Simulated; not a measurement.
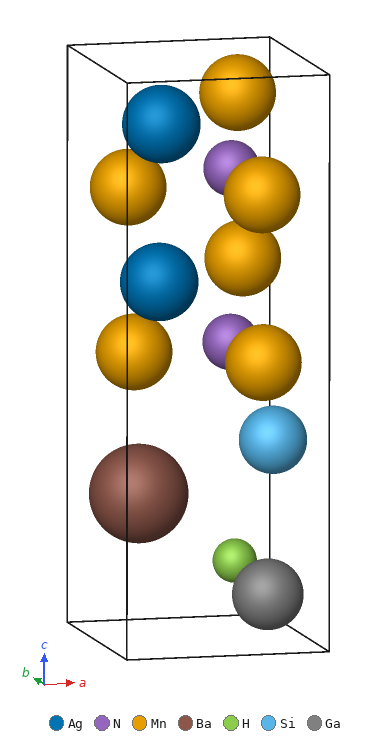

Crystal structure, spheres-only style, seen slightly off an axis. The lines enclose the cell (the run's own, in a reduced setting); boundary atoms appear with their images.

```
CELL_PARAMETERS angstrom
-4.17818 -0.00971 0.00532
0.01085 4.67571 0.00507
0.01484 -0.01266 -11.69893
ATOMIC_POSITIONS crystal
Ag 0.22735 0.19876 0.91274
Ag 0.22441 0.22281 0.63747
N 0.72758 0.71776 0.79483
N 0.72895 0.73655 0.49269
Mn 0.72637 0.20270 0.78245
Mn 0.73431 0.20600 0.49158
Mn 0.20135 0.66544 0.77314
Mn 0.23985 0.69544 0.48491
Mn 0.76298 0.73665 0.92433
Mn 0.76376 0.65129 0.64316
Ba 0.26733 0.70963 0.23825
H 0.78798 0.86515 0.10437
Si 0.79143 0.23837 0.35476
Ga 0.74523 0.16644 0.09231
```

Method used: DFT, PAW plane waves, PBE. It ran with wavefunction cutoff 420 eV, k-points about 0.38 Å⁻¹ apart, Fermi-Dirac smearing of 0.1 eV, no spin polarisation (a spin-restricted run, not always the ground state).

What net charge does each kind of atom have (Bader)?

Ba +1.11 e; Mn -0.41 to +0.62 e; Ga -0.05 e; Si +0.47 e; Ag -0.46 e; H -0.51 e; N -1.31 e.

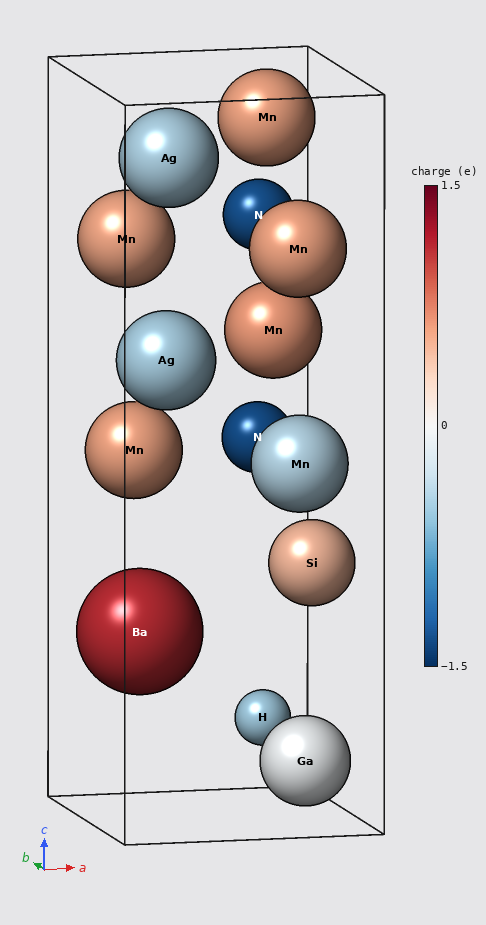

The atoms coloured by those charges.

Origin: a stack of two materials, with the atoms shaken; unrelaxed. The program was used for an electronic-structure calculation on it.

At this level of theory the cell isn't at rest (forces up to 19.6 eV/Å), so its distances can differ from those at equilibrium, the more so the softer the solid.

The run behind this (14 atoms in its input) took 4.1 min of wall time on 2 threads (processor not recorded). The program was a development build.
